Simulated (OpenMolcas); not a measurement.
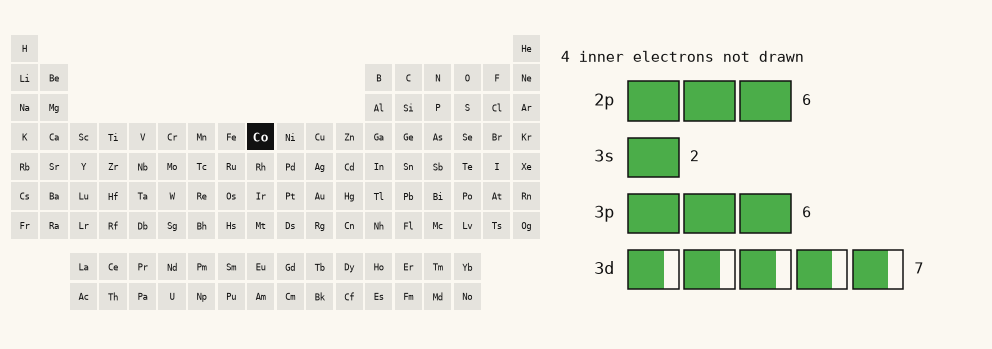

Left, the place of cobalt in the periodic table; right, the outer shells of the leading configuration of the lowest level: a box for each of the 2l + 1 orbitals, shaded by the share of the shell that is filled, with the electron count at the right.

**Multiconfigurational calculation: Co²⁺ complex (part 1 of 2)**

- system: Co²⁺ with 6 ligands (NH3; octahedron, 2.01 Å), with no charges around it.
- method: state-averaged CASSCF, active space 7 electrons in the shell 3d, basis ANO-RCC-VTZP on the metal and ANO-RCC-VDZP on the ligands, DKH2 scalar Hamiltonian, spin-orbit coupling by RASSI with atomic mean-field integrals (OpenMolcas)

The input:
```
&GATEWAY
Coord
25

Co 0.0 0.0 0.0
N 2.010000 0.000000 0.000000
H 2.392099 0.945728 0.000000
H 2.392099 -0.472864 0.819024
H 2.392099 -0.472864 -0.819024
N 0.000000 2.010000 0.000000
H 0.000000 2.392099 0.945728
H 0.819024 2.392099 -0.472864
H -0.819024 2.392099 -0.472864
N -2.010000 0.000000 0.000000
H -2.392099 -0.945728 0.000000
H -2.392099 0.472864 -0.819024
H -2.392099 0.472864 0.819024
N 0.000000 -2.010000 0.000000
H 0.000000 -2.392099 -0.945728
H -0.819024 -2.392099 0.472864
H 0.819024 -2.392099 0.472864
N 0.000000 0.000000 2.010000
H 0.945728 0.000000 2.392099
H -0.472864 0.819024 2.392099
H -0.472864 -0.819024 2.392099
N 0.000000 0.000000 -2.010000
H -0.945728 0.000000 -2.392099
H 0.472864 -0.819024 -2.392099
H 0.472864 0.819024 -2.392099
Basis=Co.ANO-RCC-VTZP,H.ANO-RCC-VDZP,N.ANO-RCC-VDZP
Group=XYZ
NoMove
AngMom=0.0 0.0 0.0
AMFI
RICD
&SEWARD
&RASSCF
FileOrb=start.orb
Symmetry=1
Spin=4
nActEl=7 0 0
Inactive=18 21
Ras2=5 0
CIRoot=10 10 1
SDav=10
CIMx=300
Iter=150 100
PrWF=0.3
OrbListing=Nothing
MaxOrb=0
LevShft=1.0
>>> COPY $Project.JobIph JOB001
&RASSCF
FileOrb=start.orb
Symmetry=1
Spin=2
nActEl=7 0 0
Inactive=18 21
Ras2=5 0
CIRoot=40 40 1
SDav=40
CIMx=300
Iter=150 100
PrWF=0.3
OrbListing=Nothing
MaxOrb=0
LevShft=1.0
>>> COPY $Project.JobIph JOB002
&RASSI
NrOfJobIphs=2 10 40
1 2 3 4 5 6 7 8 9 10
1 2 3 4 5 6 7 8 9 10 11 12 13 14 15 16 17 18 19 20 21 22 23 24 25 26 27
28 29 30 31 32 33 34 35 36 37 38 39 40
IphNames
JOB001
JOB002
EJob
SpinOrbit
DIPRint=1.0
SOCoupling=1000.0
Subsets=2
Property=9
'ANGMOM' 1 'ANGMOM' 2 'ANGMOM' 3 'MLTPL  1' 1 'MLTPL  1' 2 'MLTPL  1' 3
'AMFI' 1 'AMFI' 2 'AMFI' 3
SOProperty=3
'ANGMOM' 1 'ANGMOM' 2 'ANGMOM' 3
```

The file start.orb holds starting orbitals from an earlier step. A driver script formed the levels outside the program, from RASSI's spin-orbit matrix and the active-space energies, averaged over the components of each term or state.

Run as:
```bash
OMP_NUM_THREADS=1 MOLCAS_MEM=2457 MOLCAS_PROJECT=a pymolcas a.inp > a.log  # once for each step of the input, in one work folder
```

Output (extracts):
```
--- SEWARD ---
Basis set label: CO.ANO-RCC...6S5P3D2F1G.

      Electronic valence basis set:
      ------------------
      Associated Effective Charge  27.000000 au
      Associated Actual Charge     27.000000 au
      Nuclear Model: Point charge

      Shell  nPrim  nBasis  Cartesian Spherical Contaminant
         s      21       6        X
         p      15       5        X
         d      10       3                 X
         f       6       2                 X
         g       4       1                 X
                  Relativistic Douglas-Kroll-Hess integrals:
                    - DKH order of Hamiltonian: 2
                    - DKH order of Properties : 0
                  Atomic mean-field integrals
--- RASSCF ---
Wave function specifications:
      -----------------------------

      Number of closed shell electrons          78
      Number of electrons in active shells       7
      Max number of holes in RAS1 space          0
      Max nr of electrons in RAS3 space          0
      Number of inactive orbitals               39
      Number of active orbitals                  5
      Number of secondary orbitals             189
      Spin quantum number                      1.5
      State symmetry                             1
Orbital specifications:
      -----------------------

      Symmetry species                           1   2
                                                ag  au
      Frozen orbitals                            0   0
      Inactive orbitals                         18  21
      Active orbitals                            5   0
      RAS1 orbitals                              0   0
      RAS2 orbitals                              5   0
      RAS3 orbitals                              0   0
      Secondary orbitals                        94  95
      Deleted orbitals                           0   0
      Number of basis functions                117 116
      Number of CSFs                            10
      Number of root(s) required                10
      Iter CI   SX   CI       RASSCF       Energy    max ROT     max BLB   max BLB  Level Ln srch  Step   QN
          iter iter root      energy       change     param      element    value   shift minimum  type update
 Nr of preliminary CI iterations:   1
      Total energies have been shifted. Add                -1000.00 au
        1   1   16    0  -728.78021798    0.00E+00  -9.49E-02   13  55 1 -2.44E-01*  0.86   0.00    SX    NO
        2   1   16    0  -728.86260760   -8.24E-02* -3.72E-02   13  55 1 -7.37E-02*  0.73   0.00    SX    NO
        3   1   15    0  -728.87619558   -1.36E-02*  1.91E-02   13  24 1 -3.24E-02*  0.75   0.00    SX    NO
        4   1   14    0  -728.87865709   -2.46E-03* -5.93E-03   13  24 1 -2.06E-02*  0.73   0.00    SX    NO
        5   1   13    0  -728.87924161   -5.85E-04*  6.32E-03   13  24 1 -1.05E-02*  0.74   1.24    QN   YES
        6   1   12    0  -728.87945049   -2.09E-04* -1.17E-03   13  24 1 -2.30E-03*  0.73   1.10    QN   YES
        7   1   11    0  -728.87945894   -8.45E-06* -9.12E-04   13  24 1 -7.44E-04*  0.73   1.78    LS   YES
        8   1   11    0  -728.87946001   -1.07E-06* -4.72E-04    5  33 2  6.64E-04*  0.73   0.71    QN   YES
        9   1   10    0  -728.87946160   -1.59E-06* -2.15E-04   13  45 1  2.86E-04*  0.73   1.46    LS   YES
       10   1   10    0  -728.87946177   -1.69E-07*  1.31E-04   13  30 1 -1.70E-04*  0.73   1.00    QN   YES
       11   1    9    0  -728.87946194   -1.73E-07*  9.10E-05   13  45 1  6.78E-05   0.73   1.70    LS   YES
       12   1    8    0  -728.87946198   -3.52E-08*  3.51E-05   13  24 1  4.87E-05   0.73   1.01    QN   YES
       13   1    8    0  -728.87946199   -1.77E-08*  2.05E-05   17  33 1 -2.22E-05   0.73   1.63    QN   YES
       14   1    6    0  -728.87946200   -5.35E-09  -5.91E-06   17  33 1 -9.78E-06   0.73   1.19    QN   YES
      Convergence after 14 iterations
       15   1    6    0  -728.87946200   -6.88E-10  -5.91E-06   17  33 1 -4.28E-06   0.73   1.19    QN   YES
      Natural orbitals and occupation numbers for root  1
      sym 1:   1.000000   1.984074   1.984074   1.015926   1.015926
      Natural orbitals and occupation numbers for root  2
      sym 1:   1.000000   1.984074   1.015926   1.984074   1.015926
      Natural orbitals and occupation numbers for root  3
      sym 1:   1.998969   1.000000   1.001031   1.998969   1.001031
::    RASSCF root number  1 Total energy:  -1728.94860075
::    RASSCF root number  2 Total energy:  -1728.94860075
::    RASSCF root number  3 Total energy:  -1728.94810801
::    RASSCF root number  4 Total energy:  -1728.89058025
::    RASSCF root number  5 Total energy:  -1728.89058025
::    RASSCF root number  6 Total energy:  -1728.89026584
::    RASSCF root number  7 Total energy:  -1728.82454971
::    RASSCF root number  8 Total energy:  -1728.81794320
::    RASSCF root number  9 Total energy:  -1728.81794320
::    RASSCF root number 10 Total energy:  -1728.81744802
--- RASSCF ---
Wave function specifications:
      -----------------------------

      Number of closed shell electrons          78
      Number of electrons in active shells       7
      Max number of holes in RAS1 space          0
      Max nr of electrons in RAS3 space          0
      Number of inactive orbitals               39
      Number of active orbitals                  5
      Number of secondary orbitals             189
      Spin quantum number                      0.5
      State symmetry                             1
Orbital specifications:
      -----------------------

      Symmetry species                           1   2
                                                ag  au
      Frozen orbitals                            0   0
      Inactive orbitals                         18  21
      Active orbitals                            5   0
      RAS1 orbitals                              0   0
      RAS2 orbitals                              5   0
      RAS3 orbitals                              0   0
      Secondary orbitals                        94  95
      Deleted orbitals                           0   0
      Number of basis functions                117 116
      Number of CSFs                            40
      Number of root(s) required                40
      Iter CI   SX   CI       RASSCF       Energy    max ROT     max BLB   max BLB  Level Ln srch  Step   QN
          iter iter root      energy       change     param      element    value   shift minimum  type update
 Nr of preliminary CI iterations:   1
      Total energies have been shifted. Add                -1000.00 au
        1   1   10    0  -728.76323530    0.00E+00  -1.06E-02   22  28 1 -1.26E-02*  0.72   0.00    SX    NO
        2   1   13    0  -728.76409299   -8.58E-04*  6.09E-03    8  33 2  7.27E-03*  0.73   0.00    SX    NO
        3   1   12    0  -728.76427021   -1.77E-04* -1.96E-03   22  28 1 -3.41E-03*  0.72   0.00    SX    NO
        4   1   11    0  -728.76431173   -4.15E-05*  1.42E-03    8  33 2  1.96E-03*  0.72   0.00    SX    NO
        5   1   11    0  -728.76432206   -1.03E-05* -8.45E-04   22  28 1 -1.02E-03*  0.72   1.05    QN   YES
        6   1    9    0  -728.76432576   -3.70E-06*  1.42E-04   22  28 1 -1.95E-04*  0.72   1.22    QN   YES
        7   1    8    0  -728.76432594   -1.73E-07* -2.11E-05   19  27 1 -3.11E-05   0.72   1.14    QN   YES
        8   1    8    0  -728.76432595   -1.66E-08*  2.21E-05   18  35 1  1.85E-05   0.72   1.73    QN   YES
        9   1    7    0  -728.76432596   -5.51E-09   4.15E-06   17  33 1 -7.33E-06   0.72   1.12    QN   YES
      Convergence after  9 iterations
       10   1    7    0  -728.76432596   -4.46E-10   4.15E-06   17  33 1 -4.19E-06   0.72   1.12    QN   YES
      Natural orbitals and occupation numbers for root  1
      sym 1:   1.957301   1.979253   0.080894   1.004071   1.978480
      Natural orbitals and occupation numbers for root  2
      sym 1:   1.964894   0.080894   1.004071   1.964086   1.986055
      Natural orbitals and occupation numbers for root  3
      sym 1:   1.025956   1.826400   1.982371   1.168530   0.996742
::    RASSCF root number  1 Total energy:  -1728.91381537
::    RASSCF root number  2 Total energy:  -1728.91381537
::    RASSCF root number  3 Total energy:  -1728.86130563
::    RASSCF root number  4 Total energy:  -1728.86130563
::    RASSCF root number  5 Total energy:  -1728.86104694
::    RASSCF root number  6 Total energy:  -1728.85824973
::    RASSCF root number  7 Total energy:  -1728.85819488
::    RASSCF root number  8 Total energy:  -1728.85819488
::    RASSCF root number  9 Total energy:  -1728.83180059
::    RASSCF root number 10 Total energy:  -1728.83168913
::    RASSCF root number 11 Total energy:  -1728.83168913
::    RASSCF root number 12 Total energy:  -1728.80980697
::    RASSCF root number 13 Total energy:  -1728.80069769
::    RASSCF root number 14 Total energy:  -1728.80069769
::    RASSCF root number 15 Total energy:  -1728.80051129
::    RASSCF root number 16 Total energy:  -1728.78991915
::    RASSCF root number 17 Total energy:  -1728.78982928
::    RASSCF root number 18 Total energy:  -1728.78982928
::    RASSCF root number 19 Total energy:  -1728.77920348
::    RASSCF root number 20 Total energy:  -1728.77920348
::    RASSCF root number 21 Total energy:  -1728.75880775
::    RASSCF root number 22 Total energy:  -1728.75880775
::    RASSCF root number 23 Total energy:  -1728.75880359
::    RASSCF root number 24 Total energy:  -1728.74980672
::    RASSCF root number 25 Total energy:  -1728.74980672
::    RASSCF root number 26 Total energy:  -1728.74949763
::    RASSCF root number 27 Total energy:  -1728.73731647
::    RASSCF root number 28 Total energy:  -1728.73731647
::    RASSCF root number 29 Total energy:  -1728.72720715
::    RASSCF root number 30 Total energy:  -1728.72708715
```

(Continued in part 2.) Outcome of the run: converged.

Cost: the OpenMolcas run behind this (25 atoms in its input) needed 56 s on one thread of Arm Neoverse V2. The host was shared with other jobs.
